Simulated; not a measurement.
# Zr/AlN/TaC, plane by plane

A film of AlN between Zr and TaC, with empty space beyond the electrodes. The atoms were relaxed with PBE.

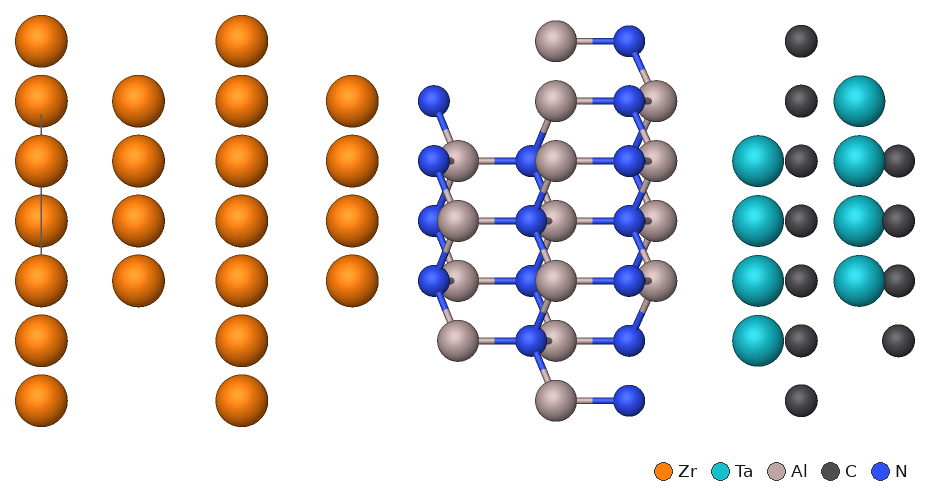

AlN has the zinc-blende structure here. Left to right the picture shows four planes of Zr, six planes that each hold Al or N, and four planes of TaC. From its first to its last plane the AlN film measures 5.77 Å. Next to it the electrodes' nearest planes stand 2.12 Å away on the left and 2.64 Å on the right. To share one net in the plane, the materials are stretched (+) or compressed (−) along the interface: Zr by −3.7 % and TaC by −1.8 %.

| plane | atoms | distance to the next (Å) |
| --- | --- | --- |
| 1 | 1 Zr | 2.52 |
| 2 | 1 Zr | 2.68 |
| 3 | 1 Zr | 2.87 |
| 4 | 1 Zr | 2.12 |
| 5 | 1 N | 0.63 |
| 6 | 1 Al | 1.90 |
| 7 | 1 N | 0.65 |
| 8 | 1 Al | 1.90 |
| 9 | 1 N | 0.70 |
| 10 | 1 Al | 2.64 |
| 11 | 1 Ta | 1.12 |
| 12 | 1 C | 1.51 |
| 13 | 1 Ta | 1.01 |
| 14 | 1 C |  |

Measured cost: 33 s on 4 threads of Arm Neoverse V1, shared host (relaxation of atoms, PBE, Zr4Ta2Al3C2N3, 14 atoms, k-mesh 8×8×1, cutoff 420 eV).
